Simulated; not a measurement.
# CH2OSSi: molecular dynamics (part 1 of 3)

- system: CH2OSSi
- method: RKS B3LYP-D4/def2-SVP

It belongs to a series of runs on one base structure; here: dynamics from the highest image of the converged band. Figures and captions count atoms from 1; the log counts them from 0 in places.

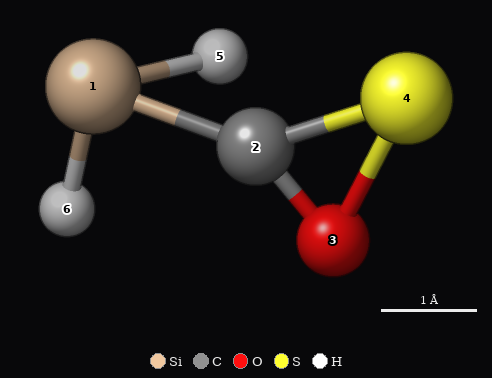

Fig. 1: The structure as given in the input (ball-and-stick view, seen at a tilt; atoms are numbered from 1 in the order of the input). Bond lengths as drawn: C–O 1.29 Å, C–S 1.79 Å, C–Si 1.86 Å, H–Si 1.53 to 1.63 Å and O–S 1.84 Å.

Summary:

| quantity | value |
| --- | --- |
| outcome | finished |
| mean temperature over the second half | 1950 K |
| trajectory | 200 steps, 100 fs |
| ensemble | nve |
| temperature in the input | 300.0 K |
| time step | 0.5 fs |
| potential energy (last step) | −21819.2212 eV |
| mean-field energy (last step) | −21818.9635 eV |
| largest force (length of the vector) (last step) | 5.361 eV/Å |
| hardware | 1 thread of AMD EPYC (Zen 5), 64 GiB of memory available, shared host |
| wall time | 3.3 min |
| peak memory | 0.16 GiB |

Remarks:

So short a trajectory is not equilibrated.

Input file:
```yaml
crystal:
  periodic: [false, false, false]
  atoms:
    - { symbol: Si, position_ang: [0.711566, 1.252082, -0.538823] }
    - { symbol: C, position_ang: [0.191107, -0.415514, 0.103403] }
    - { symbol: O, position_ang: [-0.365883, -1.057659, 1.068099] }
    - { symbol: S, position_ang: [0.068231, -2.138838, -0.362256] }
    - { symbol: H, position_ang: [-0.651414, 0.46633, -0.948858] }
    - { symbol: H, position_ang: [0.046404, 1.893598, 0.678436] }
basis:
  gaussian: { orbitals: def2-SVP }
hamiltonian:
  xc: b3lyp
  dispersion: d4
md:
  timestep: 0.5
  n_steps: 200
  ensemble: nve
  temperature: 300.0
  initial_velocities: maxwell_boltzmann
  seed: 7364
```

Run as:
```bash
dft run input.yaml --threads 1 --pin off --max-ram 2048MiB --backend cpu --events-out ev --progress --plain --runs-dir out
```

What the program printed:
```
Engine: dft, x86_64-unknown-linux-gnu
Functional definition: B3LYP
  parameter a0 = 0.2
  parameter ax = 0.72
  parameter ac = 0.81
  exchange = (1 - a0 - ax)*slater_x + ax*b88_x + a0*exact_x
  correlation = (1 - ac)*vwn_rpa_c + ac*lyp_c
764 factors; integrals over basis functions are off by at most 2.5e-4 eV
mean field evaluation 1: about -21814.1617 eV, gradient 3.8e1 eV
mean field evaluation 2: about -21797.8599 eV, gradient 9.1e1 eV
mean field evaluation 4: about -21817.4195 eV, gradient 7.1e0 eV
mean field evaluation 8: about -21817.5484 eV, gradient 4.6e-1 eV
mean field evaluation 16: about -21817.5491 eV, gradient 6.4e-5 eV
mean field -21817.54908998 eV, -801.7801405907 hartree, gradient 6.4e-5 eV, S^2 0.000000; 0 other end points of the search recorded, 0 dependent functions left out
the calculation of the forces begins
reference -21817.54929522 eV, -801.7801481334 hartree; 23, 23 occupied and 51, 51 virtual orbitals, 764 factors
md step     0: t =     0.00 fs  T =   300.0 K  F+E_penalty+E_count = -21817.81172410 eV  E_kin = 0.155112 eV  conserved = -21817.65661210 eV  (28 SCF iters)
these checks for a lower state are left out or cut short: starts, cluster_reference, orbital_swaps, neighbouring_geometries, increment
764 factors; integrals over basis functions are off by at most 2.5e-4 eV
mean field -21817.54850854 eV, -801.7801192233 hartree, gradient 9.8e-6 eV, S^2 0.000000; 0 other end points of the search recorded, 0 dependent functions left out
the calculation of the forces begins
reference -21817.54871387 eV, -801.7801267689 hartree; 23, 23 occupied and 51, 51 virtual orbitals, 764 factors
md step     1: t =     0.50 fs  T =   299.0 K  F+E_penalty+E_count = -21817.81118246 eV  E_kin = 0.154573 eV  conserved = -21817.65660973 eV  (32 SCF iters, 3 dispersion substeps)
[... from here on the SCF iterations and repeated set-up lines of each step are left out, up to the last step ...]
md step     2: t =     1.00 fs  T =   295.8 K  F+E_penalty+E_count = -21817.80955184 eV  E_kin = 0.152948 eV  conserved = -21817.65660354 eV  (32 SCF iters, 3 dispersion substeps)
md step     3: t =     1.50 fs  T =   290.8 K  F+E_penalty+E_count = -21817.80692870 eV  E_kin = 0.150335 eV  conserved = -21817.65659413 eV  (32 SCF iters, 3 dispersion substeps)
md step     4: t =     2.00 fs  T =   284.1 K  F+E_penalty+E_count = -21817.80345772 eV  E_kin = 0.146875 eV  conserved = -21817.65658308 eV  (32 SCF iters, 3 dispersion substeps)
md step     5: t =     2.50 fs  T =   276.1 K  F+E_penalty+E_count = -21817.79931395 eV  E_kin = 0.142742 eV  conserved = -21817.65657148 eV  (27 SCF iters, 3 dispersion substeps)
md step     6: t =     3.00 fs  T =   267.1 K  F+E_penalty+E_count = -21817.79468519 eV  E_kin = 0.138125 eV  conserved = -21817.65655974 eV  (27 SCF iters, 3 dispersion substeps)
md step     7: t =     3.50 fs  T =   257.6 K  F+E_penalty+E_count = -21817.78975703 eV  E_kin = 0.133208 eV  conserved = -21817.65654921 eV  (27 SCF iters, 3 dispersion substeps)
md step     8: t =     4.00 fs  T =   247.9 K  F+E_penalty+E_count = -21817.78469677 eV  E_kin = 0.128156 eV  conserved = -21817.65654050 eV  (27 SCF iters, 3 dispersion substeps)
md step     9: t =     4.50 fs  T =   238.1 K  F+E_penalty+E_count = -21817.77964300 eV  E_kin = 0.123109 eV  conserved = -21817.65653405 eV  (27 SCF iters, 3 dispersion substeps)
md step    10: t =     5.00 fs  T =   228.5 K  F+E_penalty+E_count = -21817.77469849 eV  E_kin = 0.118168 eV  conserved = -21817.65653003 eV  (27 SCF iters, 3 dispersion substeps)
md step    11: t =     5.50 fs  T =   219.3 K  F+E_penalty+E_count = -21817.76992748 eV  E_kin = 0.113399 eV  conserved = -21817.65652833 eV  (26 SCF iters, 3 dispersion substeps)
md step    12: t =     6.00 fs  T =   210.5 K  F+E_penalty+E_count = -21817.76535730 eV  E_kin = 0.108829 eV  conserved = -21817.65652861 eV  (27 SCF iters, 3 dispersion substeps)
md step    13: t =     6.50 fs  T =   202.0 K  F+E_penalty+E_count = -21817.76098442 eV  E_kin = 0.104454 eV  conserved = -21817.65653040 eV  (27 SCF iters, 3 dispersion substeps)
md step    14: t =     7.00 fs  T =   193.9 K  F+E_penalty+E_count = -21817.75678342 eV  E_kin = 0.100251 eV  conserved = -21817.65653267 eV  (28 SCF iters, 3 dispersion substeps)
md step    15: t =     7.50 fs  T =   186.0 K  F+E_penalty+E_count = -21817.75272029 eV  E_kin = 0.096186 eV  conserved = -21817.65653470 eV  (27 SCF iters, 3 dispersion substeps)
md step    16: t =     8.00 fs  T =   178.4 K  F+E_penalty+E_count = -21817.74876595 eV  E_kin = 0.092230 eV  conserved = -21817.65653581 eV  (28 SCF iters, 3 dispersion substeps)
md step    17: t =     8.50 fs  T =   170.9 K  F+E_penalty+E_count = -21817.74490939 eV  E_kin = 0.088375 eV  conserved = -21817.65653474 eV  (28 SCF iters, 3 dispersion substeps)
md step    18: t =     9.00 fs  T =   163.7 K  F+E_penalty+E_count = -21817.74117091 eV  E_kin = 0.084640 eV  conserved = -21817.65653132 eV  (28 SCF iters, 3 dispersion substeps)
md step    19: t =     9.50 fs  T =   156.8 K  F+E_penalty+E_count = -21817.73760839 eV  E_kin = 0.081083 eV  conserved = -21817.65652542 eV  (29 SCF iters, 3 dispersion substeps)
md step    20: t =    10.00 fs  T =   150.5 K  F+E_penalty+E_count = -21817.73431908 eV  E_kin = 0.077802 eV  conserved = -21817.65651739 eV  (28 SCF iters, 3 dispersion substeps)
md step    21: t =    10.50 fs  T =   144.9 K  F+E_penalty+E_count = -21817.73143380 eV  E_kin = 0.074926 eV  conserved = -21817.65650801 eV  (28 SCF iters, 3 dispersion substeps)
md step    22: t =    11.00 fs  T =   140.4 K  F+E_penalty+E_count = -21817.72910410 eV  E_kin = 0.072606 eV  conserved = -21817.65649845 eV  (28 SCF iters, 3 dispersion substeps)
md step    23: t =    11.50 fs  T =   137.3 K  F+E_penalty+E_count = -21817.72748397 eV  E_kin = 0.070994 eV  conserved = -21817.65649004 eV  (28 SCF iters, 3 dispersion substeps)
md step    24: t =    12.00 fs  T =   135.8 K  F+E_penalty+E_count = -21817.72670870 eV  E_kin = 0.070225 eV  conserved = -21817.65648369 eV  (28 SCF iters, 3 dispersion substeps)
md step    25: t =    12.50 fs  T =   136.2 K  F+E_penalty+E_count = -21817.72687669 eV  E_kin = 0.070396 eV  conserved = -21817.65648098 eV  (28 SCF iters, 3 dispersion substeps)
md step    26: t =    13.00 fs  T =   138.4 K  F+E_penalty+E_count = -21817.72803318 eV  E_kin = 0.071551 eV  conserved = -21817.65648192 eV  (28 SCF iters, 3 dispersion substeps)
md step    27: t =    13.50 fs  T =   142.5 K  F+E_penalty+E_count = -21817.73016608 eV  E_kin = 0.073679 eV  conserved = -21817.65648666 eV  (28 SCF iters, 3 dispersion substeps)
md step    28: t =    14.00 fs  T =   148.4 K  F+E_penalty+E_count = -21817.73320790 eV  E_kin = 0.076714 eV  conserved = -21817.65649373 eV  (28 SCF iters, 3 dispersion substeps)
md step    29: t =    14.50 fs  T =   155.8 K  F+E_penalty+E_count = -21817.73705035 eV  E_kin = 0.080548 eV  conserved = -21817.65650224 eV  (28 SCF iters, 3 dispersion substeps)
md step    30: t =    15.00 fs  T =   164.5 K  F+E_penalty+E_count = -21817.74156192 eV  E_kin = 0.085051 eV  conserved = -21817.65651083 eV  (29 SCF iters, 3 dispersion substeps)
md step    31: t =    15.50 fs  T =   174.2 K  F+E_penalty+E_count = -21817.74660951 eV  E_kin = 0.090091 eV  conserved = -21817.65651825 eV  (28 SCF iters, 3 dispersion substeps)
md step    32: t =    16.00 fs  T =   184.8 K  F+E_penalty+E_count = -21817.75207825 eV  E_kin = 0.095555 eV  conserved = -21817.65652354 eV  (29 SCF iters, 3 dispersion substeps)
md step    33: t =    16.50 fs  T =   196.0 K  F+E_penalty+E_count = -21817.75788650 eV  E_kin = 0.101360 eV  conserved = -21817.65652622 eV  (29 SCF iters, 3 dispersion substeps)
md step    34: t =    17.00 fs  T =   207.9 K  F+E_penalty+E_count = -21817.76399399 eV  E_kin = 0.107468 eV  conserved = -21817.65652624 eV  (29 SCF iters, 3 dispersion substeps)
md step    35: t =    17.50 fs  T =   220.3 K  F+E_penalty+E_count = -21817.77040248 eV  E_kin = 0.113878 eV  conserved = -21817.65652398 eV  (30 SCF iters, 3 dispersion substeps)
md step    36: t =    18.00 fs  T =   233.3 K  F+E_penalty+E_count = -21817.77714966 eV  E_kin = 0.120630 eV  conserved = -21817.65651991 eV  (29 SCF iters, 3 dispersion substeps)
md step    37: t =    18.50 fs  T =   247.1 K  F+E_penalty+E_count = -21817.78429903 eV  E_kin = 0.127784 eV  conserved = -21817.65651541 eV  (30 SCF iters, 3 dispersion substeps)
md step    38: t =    19.00 fs  T =   261.9 K  F+E_penalty+E_count = -21817.79192438 eV  E_kin = 0.135413 eV  conserved = -21817.65651115 eV  (30 SCF iters, 3 dispersion substeps)
md step    39: t =    19.50 fs  T =   277.7 K  F+E_penalty+E_count = -21817.80009599 eV  E_kin = 0.143588 eV  conserved = -21817.65650800 eV  (30 SCF iters, 3 dispersion substeps)
md step    40: t =    20.00 fs  T =   294.7 K  F+E_penalty+E_count = -21817.80886626 eV  E_kin = 0.152360 eV  conserved = -21817.65650670 eV  (30 SCF iters, 3 dispersion substeps)
md step    41: t =    20.50 fs  T =   312.8 K  F+E_penalty+E_count = -21817.81825807 eV  E_kin = 0.161750 eV  conserved = -21817.65650779 eV  (29 SCF iters, 3 dispersion substeps)
md step    42: t =    21.00 fs  T =   332.2 K  F+E_penalty+E_count = -21817.82825637 eV  E_kin = 0.171745 eV  conserved = -21817.65651150 eV  (30 SCF iters, 3 dispersion substeps)
md step    43: t =    21.50 fs  T =   352.6 K  F+E_penalty+E_count = -21817.83880426 eV  E_kin = 0.182286 eV  conserved = -21817.65651808 eV  (35 SCF iters, 3 dispersion substeps)
md step    44: t =    22.00 fs  T =   373.8 K  F+E_penalty+E_count = -21817.84980218 eV  E_kin = 0.193275 eV  conserved = -21817.65652680 eV  (35 SCF iters, 3 dispersion substeps)
md step    45: t =    22.50 fs  T =   395.7 K  F+E_penalty+E_count = -21817.86111379 eV  E_kin = 0.204576 eV  conserved = -21817.65653736 eV  (35 SCF iters, 3 dispersion substeps)
md step    46: t =    23.00 fs  T =   417.8 K  F+E_penalty+E_count = -21817.87257424 eV  E_kin = 0.216025 eV  conserved = -21817.65654922 eV  (35 SCF iters, 3 dispersion substeps)
md step    47: t =    23.50 fs  T =   439.9 K  F+E_penalty+E_count = -21817.88400194 eV  E_kin = 0.227441 eV  conserved = -21817.65656100 eV  (34 SCF iters, 3 dispersion substeps)
md step    48: t =    24.00 fs  T =   461.6 K  F+E_penalty+E_count = -21817.89521513 eV  E_kin = 0.238643 eV  conserved = -21817.65657191 eV  (34 SCF iters, 3 dispersion substeps)
md step    49: t =    24.50 fs  T =   482.5 K  F+E_penalty+E_count = -21817.90604746 eV  E_kin = 0.249466 eV  conserved = -21817.65658097 eV  (35 SCF iters, 3 dispersion substeps)
md step    50: t =    25.00 fs  T =   502.4 K  F+E_penalty+E_count = -21817.91636383 eV  E_kin = 0.259776 eV  conserved = -21817.65658741 eV  (35 SCF iters, 3 dispersion substeps)
md step    51: t =    25.50 fs  T =   521.2 K  F+E_penalty+E_count = -21817.92607283 eV  E_kin = 0.269482 eV  conserved = -21817.65659075 eV  (35 SCF iters, 3 dispersion substeps)
md step    52: t =    26.00 fs  T =   538.7 K  F+E_penalty+E_count = -21817.93513410 eV  E_kin = 0.278543 eV  conserved = -21817.65659127 eV  (35 SCF iters, 3 dispersion substeps)
md step    53: t =    26.50 fs  T =   555.0 K  F+E_penalty+E_count = -21817.94355636 eV  E_kin = 0.286968 eV  conserved = -21817.65658863 eV  (35 SCF iters, 3 dispersion substeps)
md step    54: t =    27.00 fs  T =   570.2 K  F+E_penalty+E_count = -21817.95139179 eV  E_kin = 0.294807 eV  conserved = -21817.65658503 eV  (35 SCF iters, 3 dispersion substeps)
md step    55: t =    27.50 fs  T =   584.4 K  F+E_penalty+E_count = -21817.95871591 eV  E_kin = 0.302135 eV  conserved = -21817.65658121 eV  (35 SCF iters, 3 dispersion substeps)
md step    56: t =    28.00 fs  T =   597.7 K  F+E_penalty+E_count = -21817.96560850 eV  E_kin = 0.309030 eV  conserved = -21817.65657872 eV  (35 SCF iters, 3 dispersion substeps)
md step    57: t =    28.50 fs  T =   610.3 K  F+E_penalty+E_count = -21817.97213044 eV  E_kin = 0.315552 eV  conserved = -21817.65657873 eV  (35 SCF iters, 3 dispersion substeps)
md step    58: t =    29.00 fs  T =   622.2 K  F+E_penalty+E_count = -21817.97830552 eV  E_kin = 0.321724 eV  conserved = -21817.65658182 eV  (32 SCF iters, 3 dispersion substeps)
md step    59: t =    29.50 fs  T =   633.5 K  F+E_penalty+E_count = -21817.98411086 eV  E_kin = 0.327523 eV  conserved = -21817.65658796 eV  (34 SCF iters, 3 dispersion substeps)
md step    60: t =    30.00 fs  T =   643.8 K  F+E_penalty+E_count = -21817.98947852 eV  E_kin = 0.332882 eV  conserved = -21817.65659619 eV  (36 SCF iters, 3 dispersion substeps)
md step    61: t =    30.50 fs  T =   653.1 K  F+E_penalty+E_count = -21817.99430933 eV  E_kin = 0.337704 eV  conserved = -21817.65660505 eV  (36 SCF iters, 3 dispersion substeps)
md step    62: t =    31.00 fs  T =   661.2 K  F+E_penalty+E_count = -21817.99849574 eV  E_kin = 0.341883 eV  conserved = -21817.65661284 eV  (36 SCF iters, 3 dispersion substeps)
md step    63: t =    31.50 fs  T =   667.9 K  F+E_penalty+E_count = -21818.00194888 eV  E_kin = 0.345331 eV  conserved = -21817.65661760 eV  (36 SCF iters, 3 dispersion substeps)
md step    64: t =    32.00 fs  T =   673.1 K  F+E_penalty+E_count = -21818.00462574 eV  E_kin = 0.348008 eV  conserved = -21817.65661813 eV  (36 SCF iters, 3 dispersion substeps)
md step    65: t =    32.50 fs  T =   676.8 K  F+E_penalty+E_count = -21818.00654965 eV  E_kin = 0.349935 eV  conserved = -21817.65661438 eV  (36 SCF iters, 3 dispersion substeps)
md step    66: t =    33.00 fs  T =   679.3 K  F+E_penalty+E_count = -21818.00781862 eV  E_kin = 0.351213 eV  conserved = -21817.65660513 eV  (35 SCF iters, 3 dispersion substeps)
md step    67: t =    33.50 fs  T =   680.8 K  F+E_penalty+E_count = -21818.00860874 eV  E_kin = 0.352017 eV  conserved = -21817.65659170 eV  (35 SCF iters, 3 dispersion substeps)
md step    68: t =    34.00 fs  T =   681.9 K  F+E_penalty+E_count = -21818.00916068 eV  E_kin = 0.352585 eV  conserved = -21817.65657522 eV  (34 SCF iters, 3 dispersion substeps)
md step    69: t =    34.50 fs  T =   683.1 K  F+E_penalty+E_count = -21818.00976126 eV  E_kin = 0.353204 eV  conserved = -21817.65655730 eV  (35 SCF iters, 3 dispersion substeps)
md step    70: t =    35.00 fs  T =   685.0 K  F+E_penalty+E_count = -21818.01071832 eV  E_kin = 0.354179 eV  conserved = -21817.65653966 eV  (34 SCF iters, 3 dispersion substeps)
md step    71: t =    35.50 fs  T =   688.2 K  F+E_penalty+E_count = -21818.01233340 eV  E_kin = 0.355809 eV  conserved = -21817.65652396 eV  (34 SCF iters, 3 dispersion substeps)
md step    72: t =    36.00 fs  T =   693.1 K  F+E_penalty+E_count = -21818.01487497 eV  E_kin = 0.358363 eV  conserved = -21817.65651169 eV  (34 SCF iters, 3 dispersion substeps)
md step    73: t =    36.50 fs  T =   700.2 K  F+E_penalty+E_count = -21818.01855495 eV  E_kin = 0.362051 eV  conserved = -21817.65650397 eV  (34 SCF iters, 3 dispersion substeps)
md step    74: t =    37.00 fs  T =   709.8 K  F+E_penalty+E_count = -21818.02351080 eV  E_kin = 0.367009 eV  conserved = -21817.65650148 eV  (34 SCF iters, 3 dispersion substeps)
md step    75: t =    37.50 fs  T =   722.0 K  F+E_penalty+E_count = -21818.02979478 eV  E_kin = 0.373290 eV  conserved = -21817.65650440 eV  (34 SCF iters, 3 dispersion substeps)
md step    76: t =    38.00 fs  T =   736.6 K  F+E_penalty+E_count = -21818.03737096 eV  E_kin = 0.380859 eV  conserved = -21817.65651228 eV  (34 SCF iters, 3 dispersion substeps)
md step    77: t =    38.50 fs  T =   753.5 K  F+E_penalty+E_count = -21818.04612110 eV  E_kin = 0.389597 eV  conserved = -21817.65652459 eV  (31 SCF iters, 3 dispersion substeps)
md step    78: t =    39.00 fs  T =   772.3 K  F+E_penalty+E_count = -21818.05585679 eV  E_kin = 0.399317 eV  conserved = -21817.65653996 eV  (34 SCF iters, 3 dispersion substeps)
md step    79: t =    39.50 fs  T =   792.6 K  F+E_penalty+E_count = -21818.06633987 eV  E_kin = 0.409783 eV  conserved = -21817.65655696 eV  (34 SCF iters, 3 dispersion substeps)
md step    80: t =    40.00 fs  T =   813.7 K  F+E_penalty+E_count = -21818.07730645 eV  E_kin = 0.420733 eV  conserved = -21817.65657368 eV  (34 SCF iters, 3 dispersion substeps)
md step    81: t =    40.50 fs  T =   835.3 K  F+E_penalty+E_count = -21818.08849422 eV  E_kin = 0.431906 eV  conserved = -21817.65658820 eV  (35 SCF iters, 3 dispersion substeps)
md step    82: t =    41.00 fs  T =   856.9 K  F+E_penalty+E_count = -21818.09966930 eV  E_kin = 0.443069 eV  conserved = -21817.65660005 eV  (33 SCF iters, 3 dispersion substeps)
md step    83: t =    41.50 fs  T =   878.1 K  F+E_penalty+E_count = -21818.11064406 eV  E_kin = 0.454036 eV  conserved = -21817.65660812 eV  (35 SCF iters, 3 dispersion substeps)
md step    84: t =    42.00 fs  T =   898.7 K  F+E_penalty+E_count = -21818.12128946 eV  E_kin = 0.464677 eV  conserved = -21817.65661243 eV  (35 SCF iters, 3 dispersion substeps)
md step    85: t =    42.50 fs  T =   918.5 K  F+E_penalty+E_count = -21818.13153324 eV  E_kin = 0.474920 eV  conserved = -21817.65661364 eV  (34 SCF iters, 3 dispersion substeps)
md step    86: t =    43.00 fs  T =   937.5 K  F+E_penalty+E_count = -21818.14134712 eV  E_kin = 0.484733 eV  conserved = -21817.65661372 eV  (35 SCF iters, 3 dispersion substeps)
md step    87: t =    43.50 fs  T =   955.6 K  F+E_penalty+E_count = -21818.15072215 eV  E_kin = 0.494108 eV  conserved = -21817.65661419 eV  (35 SCF iters, 3 dispersion substeps)
md step    88: t =    44.00 fs  T =   972.9 K  F+E_penalty+E_count = -21818.15964212 eV  E_kin = 0.503026 eV  conserved = -21817.65661654 eV  (35 SCF iters, 3 dispersion substeps)
md step    89: t =    44.50 fs  T =   989.2 K  F+E_penalty+E_count = -21818.16805884 eV  E_kin = 0.511437 eV  conserved = -21817.65662201 eV  (35 SCF iters, 3 dispersion substeps)
md step    90: t =    45.00 fs  T =  1004.3 K  F+E_penalty+E_count = -21818.17587609 eV  E_kin = 0.519245 eV  conserved = -21817.65663059 eV  (34 SCF iters, 3 dispersion substeps)
md step    91: t =    45.50 fs  T =  1017.9 K  F+E_penalty+E_count = -21818.18294903 eV  E_kin = 0.526308 eV  conserved = -21817.65664136 eV  (35 SCF iters, 3 dispersion substeps)
md step    92: t =    46.00 fs  T =  1029.8 K  F+E_penalty+E_count = -21818.18909859 eV  E_kin = 0.532446 eV  conserved = -21817.65665256 eV  (34 SCF iters, 3 dispersion substeps)
md step    93: t =    46.50 fs  T =  1039.5 K  F+E_penalty+E_count = -21818.19413835 eV  E_kin = 0.537477 eV  conserved = -21817.65666159 eV  (34 SCF iters, 3 dispersion substeps)
md step    94: t =    47.00 fs  T =  1046.8 K  F+E_penalty+E_count = -21818.19791057 eV  E_kin = 0.541243 eV  conserved = -21817.65666719 eV  (35 SCF iters, 3 dispersion substeps)
md step    95: t =    47.50 fs  T =  1051.5 K  F+E_penalty+E_count = -21818.20031717 eV  E_kin = 0.543650 eV  conserved = -21817.65666728 eV  (34 SCF iters, 3 dispersion substeps)
md step    96: t =    48.00 fs  T =  1053.5 K  F+E_penalty+E_count = -21818.20134756 eV  E_kin = 0.544687 eV  conserved = -21817.65666099 eV  (32 SCF iters, 3 dispersion substeps)
md step    97: t =    48.50 fs  T =  1053.0 K  F+E_penalty+E_count = -21818.20109212 eV  E_kin = 0.544444 eV  conserved = -21817.65664842 eV  (32 SCF iters, 3 dispersion substeps)
md step    98: t =    49.00 fs  T =  1050.4 K  F+E_penalty+E_count = -21818.19974132 eV  E_kin = 0.543111 eV  conserved = -21817.65663022 eV  (32 SCF iters, 3 dispersion substeps)
md step    99: t =    49.50 fs  T =  1046.3 K  F+E_penalty+E_count = -21818.19757318 eV  E_kin = 0.540964 eV  conserved = -21817.65660882 eV  (31 SCF iters, 3 dispersion substeps)
```
